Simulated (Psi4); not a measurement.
**Geometry relaxation of AlCl2**

- system: AlCl2, multiplicity 2
- method: BP86/6-31G*, UKS, dispersion D3(BJ) (Psi4 1.11)

The geometry comes from this level: PBE0-D4/def2-TZVP (4 decimals).

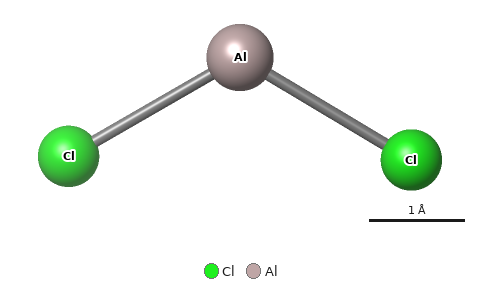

**Figure 1.** The structure as given in the input (ball-and-stick view, seen at a tilt). Sticks mark near contacts. Bond lengths as drawn: Al–Cl 2.10 Å.

Key numbers:

| quantity | value |
| --- | --- |
| outcome | converged |
| total energy | −1162.987556 hartree |
| dispersion energy | −0.005813 hartree |
| basis functions | 57 |
| ⟨S²⟩ | 0.752 |
| dipole moment | 1.71 D |
| hardware | 1 thread of Intel Xeon @ 2.50GHz (Skylake/Cascade Lake), 192 GiB of memory available, shared host |
| wall time | 33 s |
| peak memory | 0.4 GiB |

The input (alcl2_ase.py):
```python
import numpy as np
from ase.calculators.psi4 import Psi4
from ase.io import read
from ase.optimize import BFGS

mol = read('alcl2.sdf')
calc = Psi4(atoms=mol, method='bp86-d3bj', basis='6-31G*', memory='1600MB', num_threads=1, charge=0, multiplicity=2, label='alcl2', reference='uks')
mol.calc = calc

opt = BFGS(mol)
done = opt.run(fmax=0.01, steps=40)
print('converged:', done)
for s, p in zip(mol.symbols, mol.positions):
    print(f'{s:2s} {p[0]:12.6f} {p[1]:12.6f} {p[2]:12.6f}')
```

File alcl2.sdf:
```

     RDKit          3D

  3  2  0  0  0  0  0  0  0  0999 V2000
    1.3748    0.8683    0.8387 Cl  0  0  0  0  0  0  0  0  0  0  0  0
   -0.4321    0.5207   -0.1772 Al  0  0  0  0  0  2  0  0  0  0  0  0
   -0.9536   -1.4538   -0.6747 Cl  0  0  0  0  0  0  0  0  0  0  0  0
  2  1  1  0
  3  2  1  0
M  RAD  1   2   2
M  END
$$$$
```

Run as:
```bash
python alcl2_ase.py
```

Output:
```
gradient() will perform analytic gradient computation.

   => Loading Basis Set <=

    Name: 6-31G*
    Role: ORBITAL
    Keyword: BASIS

   => BP86-D3(BJ): Empirical Dispersion <=

        s6 =       1.000000
        s8 =       3.282200
        a1 =       0.394600
        a2 =       4.851600

         ---------------------------------------------------------
                                   SCF
                              UKS Reference
                        1 Threads,   1525 MiB Core
         ---------------------------------------------------------

  ==> Geometry <==

    Molecular point group: c1
    Full point group: C1

    Geometry (in Angstrom), charge = 0, multiplicity = 2:

       Center              X                  Y                   Z               Mass
    ------------   -----------------  -----------------  -----------------  -----------------
         CL           1.361445255168     0.944958551233     0.839906640800    34.968852682000
         AL          -0.472838763925     0.598430048541    -0.190698558501    26.981538530000
         CL          -0.996608654913    -1.406699848811    -0.692765968197    34.968852682000

  Running in c1 symmetry.

  Rotational constants: A =      0.72946  B =      0.07174  C =      0.06532 [cm^-1]
  Rotational constants: A =  21868.57774  B =   2150.66605  C =   1958.09694 [MHz]
  Nuclear repulsion =  151.405777155064925

  Charge       = 0
  Multiplicity = 2
  Electrons    = 47
  Nalpha       = 24
  Nbeta        = 23

  ==> Algorithm <==

  SCF Algorithm Type is DF.
  DIIS enabled.
  MOM disabled.
  Fractional occupation disabled.
  Guess Type is SAD.
  Energy threshold   = 1.00e-08
  Density threshold  = 1.00e-08
  Integral threshold = 1.00e-12

  ==> Primary Basis <==

  Basis Set: 6-31G*
    Blend: 6-31G*
    Number of shells: 24
    Number of basis functions: 57
    Number of Cartesian functions: 57
    Spherical Harmonics?: false
    Max angular momentum: 2

  ==> DFT Potential <==

   => LibXC <=

    Version 7.1.2

   => Composite Functional: BP86-D3BJ2B <=

    BP86 GGA Exchange-Correlation Functional

    Deriv               =              1
    GGA                 =           TRUE
    Meta                =          FALSE

    Exchange Hybrid     =          FALSE
    MP2 Hybrid          =          FALSE

   => Exchange Functionals <=

    1.0000     XC_GGA_X_B88

   => Correlation Functionals <=

    1.0000     XC_GGA_C_P86

   => LibXC Density Thresholds  <==

    XC_GGA_C_P86:  1.00E-15
    XC_GGA_X_B88:  1.00E-15

   => Molecular Quadrature <=

    Radial Scheme          =       TREUTLER
    Pruning Scheme         =           NONE
    Nuclear Scheme         =       TREUTLER

    Blocking Scheme        =         OCTREE
    BS radius alpha        =              1
    Pruning alpha          =              1
    Radial Points          =             75
    Spherical Points       =            302
    Total Points           =          64262
    Total Blocks           =            571
    Max Points             =            256
    Max Functions          =             55
    Weights Tolerance      =       1.00E-15

   => Loading Basis Set <=

    Name: (6-31G* AUX)
    Role: JKFIT
    Keyword: DF_BASIS_SCF

  ==> Integral Setup <==

  DFHelper Memory: AOs need 0.011 GiB; user supplied 1.038 GiB.
  SCF_SUBTYPE=INCORE selected. In-core MEM_DF algorithm will be used.
  Using in-core AOs.

  ==> MemDFJK: Density-Fitted J/K Matrices <==

    J tasked:                   Yes
    K tasked:                    No
    wK tasked:                   No
    Memory [MiB]:              1062
    Algorithm:                 Core
    Schwarz Cutoff:           1E-12
    Mask sparsity (%):       2.8932
    Fitting Condition:        1E-10

   => Auxiliary Basis Set <=

  Basis Set: (6-31G* AUX)
    Blend: CC-PVDZ-JKFIT
    Number of shells: 108
    Number of basis functions: 390
    Number of Cartesian functions: 390
    Spherical Harmonics?: false
    Max angular momentum: 3

  Cached 100.0% of DFT collocation blocks in 0.080 [GiB].

  Minimum eigenvalue in the overlap matrix is 1.0405440791E-02.
  Reciprocal condition number of the overlap matrix is 2.0854335734E-03.
    Using symmetric orthogonalization.

  ==> Pre-Iterations <==

  SCF Guess: Superposition of Atomic Densities via on-the-fly atomic UHF (no occupation information).

   -------------------------
    Irrep   Nso     Nmo
   -------------------------
     A         57      57
   -------------------------
    Total      57      57
   -------------------------

  ==> Iterations <==

                           Total Energy        Delta E     RMS |[F,P]|

   @DF-UKS iter SAD: -1162.77468027957298   -1.16277e+03   0.00000e+00
   @DF-UKS iter   1: -1162.90745967220596   -1.32779e-01   6.35798e-03 ADIIS/DIIS
   @DF-UKS iter   2: -1162.84096427806435    6.64954e-02   8.52747e-03 ADIIS/DIIS
   @DF-UKS iter   3: -1162.98075652699140   -1.39792e-01   1.68152e-03 ADIIS/DIIS
   @DF-UKS iter   4: -1162.98747385698903   -6.71733e-03   2.08520e-04 ADIIS/DIIS
   @DF-UKS iter   5: -1162.98755018085512   -7.63239e-05   4.54703e-05 DIIS
   @DF-UKS iter   6: -1162.98755582359172   -5.64274e-06   8.78373e-06 DIIS
   @DF-UKS iter   7: -1162.98755596782098   -1.44229e-07   2.35204e-06 DIIS
   @DF-UKS iter   8: -1162.98755598119328   -1.33723e-08   3.08580e-07 DIIS
   @DF-UKS iter   9: -1162.98755598147909   -2.85809e-10   6.87938e-08 DIIS
   @DF-UKS iter  10: -1162.98755598148296   -3.86535e-12   6.37807e-08 DIIS
   @DF-UKS iter  11: -1162.98755598149296   -1.00044e-11   3.93748e-09 DIIS
  Energy and wave function converged.

  ==> Post-Iterations <==

   Electrons on quadrature grid:
      Nalpha   =   23.9999988010 ; deviation = -1.199e-06
      Nbeta    =   22.9999990072 ; deviation = -9.928e-07
      Ntotal   =   46.9999978083 ; deviation = -2.192e-06

   @Spin Contamination Metric:   1.945982081E-03
   @S^2 Expected:                7.500000000E-01
   @S^2 Observed:                7.519459821E-01
   @S   Expected:                5.000000000E-01
   @S   Observed:                5.000000000E-01

    Orbital Energies [Eh]
    ---------------------

    Alpha Occupied:

       1A   -100.744180     2A   -100.744177     3A    -55.519991
       4A     -9.192069     5A     -9.192065     6A     -7.013490
       7A     -7.013472     8A     -7.008232     9A     -7.008218
      10A     -7.007527    11A     -7.007509    12A     -4.016124
      13A     -2.621834    14A     -2.618788    15A     -2.617513
      16A     -0.756971    17A     -0.747864    18A     -0.408919
      19A     -0.354785    20A     -0.315835    21A     -0.315160
      22A     -0.300242    23A     -0.293224    24A     -0.216646

    Alpha Virtual:

      25A     -0.104319    26A     -0.018562    27A     -0.007965
      28A      0.075986    29A      0.135525    30A      0.138227
      31A      0.155253    32A      0.313240    33A      0.314372
      34A      0.330800    35A      0.340319    36A      0.345175
      37A      0.426761    38A      0.432879    39A      0.444705
      40A      0.470215    41A      0.513068    42A      0.513996
      43A      0.550779    44A      0.581643    45A      0.794526
      46A      0.794815    47A      0.795356    48A      0.799125
      49A      0.822109    50A      0.851666    51A      0.880306
      52A      0.921373    53A      1.109886    54A      1.189744
      55A      1.987410    56A      4.137443    57A      4.153170

    Beta Occupied:

       1A   -100.743431     2A   -100.743429     3A    -55.517878
       4A     -9.191337     5A     -9.191333     6A     -7.011597
       7A     -7.011577     8A     -7.007852     9A     -7.007838
      10A     -7.006873    11A     -7.006858    12A     -4.012922
      13A     -2.618578    14A     -2.614893    15A     -2.613778
      16A     -0.752886    17A     -0.743857    18A     -0.399217
      19A     -0.348522    20A     -0.312586    21A     -0.310965
      22A     -0.299003    23A     -0.291125

    Beta Virtual:

      24A     -0.161085    25A     -0.073588    26A     -0.003790
      27A      0.012785    28A      0.090270    29A      0.148816
      30A      0.155973    31A      0.167802    32A      0.322573
      33A      0.326606    34A      0.345967    35A      0.379209
      36A      0.389289    37A      0.437334    38A      0.437731
      39A      0.450096    40A      0.479537    41A      0.518855
      42A      0.531480    43A      0.558338    44A      0.593944
      45A      0.795662    46A      0.796375    47A      0.797443
      48A      0.801285    49A      0.832917    50A      0.857697
      51A      0.889690    52A      0.930115    53A      1.119924
      54A      1.197234    55A      2.007704    56A      4.139985
      57A      4.155667

    Final Occupation by Irrep:
              A
    DOCC [    23 ]
    SOCC [     1 ]
    NA   [    24 ]
    NB   [    23 ]

  @DF-UKS Final Energy: -1162.98755598149296

   => Energetics <=

    Nuclear Repulsion Energy =            151.4057771550649250
    One-Electron Energy =               -1909.5890202793382286
    Two-Electron Energy =                 670.4509784975072080
    DFT Exchange-Correlation Energy =     -75.2494786638953741
    Empirical Dispersion Energy =          -0.0058126908313624
    VV10 Nonlocal Energy =                  0.0000000000000000
    Total Energy =                      -1162.9875559814929602

  UHF NO Occupations:
  HONO-2 :   22  A 1.9996417
  HONO-1 :   23  A 1.9995108
  HONO-0 :   24  A 1.0000000
  LUNO+0 :   25  A 0.0004892
  LUNO+1 :   26  A 0.0003583
  LUNO+2 :   27  A 0.0000851
  LUNO+3 :   28  A 0.0000128

Computation Completed

Properties will be evaluated at   0.000000,   0.000000,   0.000000 [a0]

Properties computed using the SCF density matrix

 Multipole Moments:

 ------------------------------------------------------------------------------------
     Multipole            Electronic (a.u.)      Nuclear  (a.u.)        Total (a.u.)
 ------------------------------------------------------------------------------------

 L = 1.  Multiply by 2.5417464519 to convert [e a0] to [Debye]
 Dipole X            :         -0.5082133            0.1045364           -0.4036770
 Dipole Y            :          0.6432676           -0.1323024            0.5109652
 Dipole Z            :         -0.2049580            0.0421601           -0.1627979
 Magnitude           :                                                    0.6712255

 ------------------------------------------------------------------------------------

	total time  =          3 seconds =       0.05 minutes

         ------------------------------------------------------------
                                   SCF GRAD
         ------------------------------------------------------------

  ==> Geometry <==

    Molecular point group: c1
    Full point group: C1

    Geometry (in Angstrom), charge = 0, multiplicity = 2:

       Center              X                  Y                   Z               Mass
    ------------   -----------------  -----------------  -----------------  -----------------
         CL           1.361445255168     0.944958551233     0.839906640800    34.968852682000
         AL          -0.472838763925     0.598430048541    -0.190698558501    26.981538530000
         CL          -0.996608654913    -1.406699848811    -0.692765968197    34.968852682000

  Nuclear repulsion =  151.405777155064925

  ==> Basis Set <==

  Basis Set: 6-31G*
    Blend: 6-31G*
    Number of shells: 24
    Number of basis functions: 57
    Number of Cartesian functions: 57
    Spherical Harmonics?: false
    Max angular momentum: 2

  ==> DFJKGrad: Density-Fitted SCF Gradients <==

    Gradient:                    1
    J tasked:                  Yes
    K tasked:                   No
    wK tasked:                  No
    Integrals threads:           1
    Memory [MiB]:             1144
    Schwarz Cutoff:          1E-12
    Fitting Condition:       1E-10

   => Auxiliary Basis Set <=

  Basis Set: (6-31G* AUX)
    Blend: CC-PVDZ-JKFIT
    Number of shells: 108
    Number of basis functions: 390
    Number of Cartesian functions: 390
    Spherical Harmonics?: false
    Max angular momentum: 3

  ==> DFT Potential <==

   => LibXC <=

    Version 7.1.2

   => Composite Functional: BP86-D3BJ2B <=

    BP86 GGA Exchange-Correlation Functional

    Deriv               =              1
    GGA                 =           TRUE
    Meta                =          FALSE

    Exchange Hybrid     =          FALSE
    MP2 Hybrid          =          FALSE

   => Exchange Functionals <=

    1.0000     XC_GGA_X_B88

   => Correlation Functionals <=

    1.0000     XC_GGA_C_P86

   => LibXC Density Thresholds  <==

    XC_GGA_C_P86:  1.00E-15
    XC_GGA_X_B88:  1.00E-15

   => Molecular Quadrature <=

    Radial Scheme          =       TREUTLER
    Pruning Scheme         =           NONE
    Nuclear Scheme         =       TREUTLER

    Blocking Scheme        =         OCTREE
    BS radius alpha        =              1
    Pruning alpha          =              1
    Radial Points          =             75
    Spherical Points       =            302
    Total Points           =          64262
    Total Blocks           =            571
    Max Points             =            256
    Max Functions          =             55
    Weights Tolerance      =       1.00E-15

  -Total Gradient:
     Atom            X                  Y                   Z
    ------   -----------------  -----------------  -----------------
       1       -0.000010206324     0.000154290512     0.000011292547
       2       -0.000059479547     0.000084879792    -0.000022939969
       3       -0.000137011190     0.000022552933    -0.000071701044

	total time  =          0 seconds =       0.00 minutes
```

Standard output:
```
Step     Time          Energy          fmax
BFGS:    0 18:10:24   -31646.489564        0.470467
BFGS:    1 18:10:27   -31646.497182        0.301765
BFGS:    2 18:10:30   -31646.503044        0.025367
BFGS:    3 18:10:33   -31646.503078        0.015933
BFGS:    4 18:10:37   -31646.503092        0.019437
BFGS:    5 18:10:40   -31646.503171        0.027423
BFGS:    6 18:10:43   -31646.503247        0.026395
BFGS:    7 18:10:46   -31646.503312        0.015282
BFGS:    8 18:10:49   -31646.503327        0.008036
converged: True
Cl     1.396151     0.874836     0.850969
Al    -0.438133     0.528308    -0.179636
Cl    -0.961903    -1.476822    -0.681704
```

Trajectory as extended XYZ (Å, eV, eV/Å), 9 frames, from step=0 to step=8:
```
3
Properties=species:S:1:pos:R:3:forces:R:3 step=0 energy=-31646.48982
Cl    1.3748    0.8683    0.8387    0.3985   0.0640   0.2226
Al   -0.4321    0.5207   -0.1772   -0.2837   0.3574  -0.1146
Cl   -0.9536   -1.4538   -0.6747   -0.1035  -0.4357  -0.1035
3
Properties=species:S:1:pos:R:3:forces:R:3 step=1 energy=-31646.49744
Cl    1.3801    0.8697    0.8417    0.2607   0.0431   0.1458
Al   -0.4365    0.5263   -0.1790   -0.1812   0.2286  -0.0731
Cl   -0.9555   -1.4595   -0.6763   -0.0689  -0.2852  -0.0684
3
Properties=species:S:1:pos:R:3:forces:R:3 step=2 energy=-31646.50330
Cl    1.3900    0.8724    0.8474    0.0202   0.0089   0.0119
Al   -0.4447    0.5366   -0.1823   -0.0002   0.0006  -0.0001
Cl   -0.9590   -1.4702   -0.6794   -0.0103  -0.0217  -0.0080
3
Properties=species:S:1:pos:R:3:forces:R:3 step=3 energy=-31646.50334
Cl    1.3906    0.8727    0.8477    0.0068   0.0068   0.0044
Al   -0.4451    0.5371   -0.1824    0.0097  -0.0120   0.0039
Cl   -0.9594   -1.4709   -0.6797   -0.0068  -0.0069  -0.0044
3
Properties=species:S:1:pos:R:3:forces:R:3 step=4 energy=-31646.50335
Cl    1.3908    0.8730    0.8479    0.0035   0.0058   0.0025
Al   -0.4450    0.5370   -0.1824    0.0117  -0.0148   0.0047
Cl   -0.9596   -1.4711   -0.6799   -0.0056  -0.0033  -0.0034
3
Properties=species:S:1:pos:R:3:forces:R:3 step=5 energy=-31646.50343
Cl    1.3917    0.8744    0.8485   -0.0060   0.0014  -0.0031
Al   -0.4444    0.5363   -0.1822    0.0163  -0.0211   0.0065
Cl   -0.9610   -1.4720   -0.6807   -0.0004   0.0073   0.0006
3
Properties=species:S:1:pos:R:3:forces:R:3 step=6 energy=-31646.50351
Cl    1.3926    0.8763    0.8492   -0.0097  -0.0034  -0.0056
Al   -0.4433    0.5348   -0.1817    0.0154  -0.0205   0.0061
Cl   -0.9628   -1.4727   -0.6817    0.0044   0.0111   0.0036
3
Properties=species:S:1:pos:R:3:forces:R:3 step=7 energy=-31646.50357
Cl    1.3932    0.8782    0.8497   -0.0056  -0.0074  -0.0039
Al   -0.4418    0.5330   -0.1811    0.0088  -0.0120   0.0034
Cl   -0.9645   -1.4731   -0.6827    0.0074   0.0061   0.0047
3
Properties=species:S:1:pos:R:3:forces:R:3 step=8 energy=-31646.50358
Cl    1.3931    0.8787    0.8497    0.0005  -0.0079  -0.0006
Al   -0.4412    0.5321   -0.1809    0.0031  -0.0044   0.0012
Cl   -0.9649   -1.4730   -0.6829    0.0070  -0.0012   0.0037
```

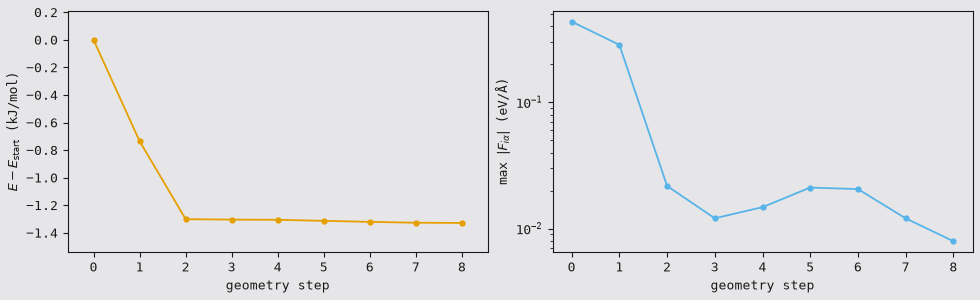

**Figure 2.** Progress of the relaxation, step by step (steps are counted from 0).

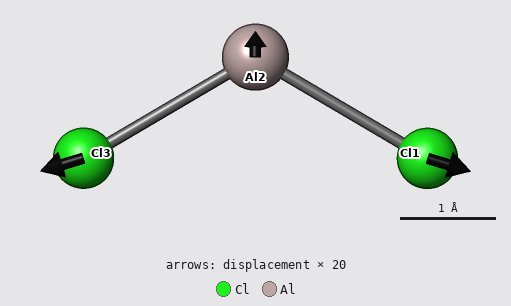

**Figure 3.** The starting structure with the displacements as black arrows, magnified 20 times (ball-and-stick view, seen at a tilt). The two geometries are laid on each other by the best rigid fit. The largest moves after the best rigid fit, 0.024 Å, are those of Cl1 and Cl3. Largest moves by element: Cl 0.024 Å, Al 0.014 Å. Among the contacts that change: Al2–Cl3 2.102 → 2.132 Å. After 8 geometry steps the energy has fallen by 1.33 kJ/mol. Largest force component: 0.44 eV/Å at the start, 0.0079 eV/Å at the end. (Atoms are counted from 1 in the order of the input.)
